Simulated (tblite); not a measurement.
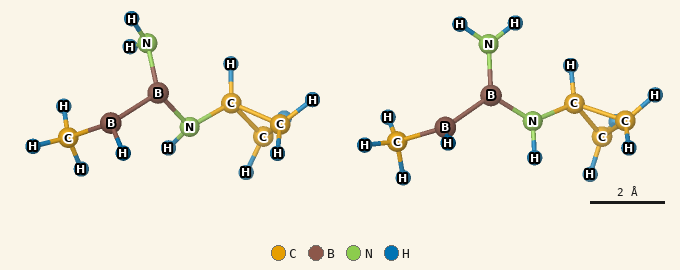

Two geometries of C4H12B2N2, drawn at one scale. One is the start of a relaxation, the other its converged end. The picture is a ball-and-stick view, seen from a free direction.

These are results of GFN2-xTB geometry optimisation, gas phase (tblite), not measurements. 

Q: Which of the two is the end point?

A: The right one is the relaxed one. An H atom moves most after the best rigid fit: 1.58 Å. By element the largest moves are H 1.58 Å, B 0.37 Å, C 0.34 Å, N 0.21 Å. Near-neighbour distances that change, for instance: B–N 1.534 → 1.419 Å, H–N 1.052 → 1.005 Å, C–H 1.119 → 1.079 Å, C–C 1.539 → 1.505 Å. Bond angles that change, for instance: B–N–C 113.4° → 130.0°, B–N–H 112.3° → 125.0°, N–C–H 122.1° → 112.7°. After 119 geometry steps the energy has fallen by 220.0 kJ/mol.

The GFN2-xTB geometry optimisation behind this (20 atoms in its input) took 1.3 s of wall time on one thread of Arm Neoverse N1, with a peak memory of 0.18 GiB. The host was shared with other jobs, which can slow a run.
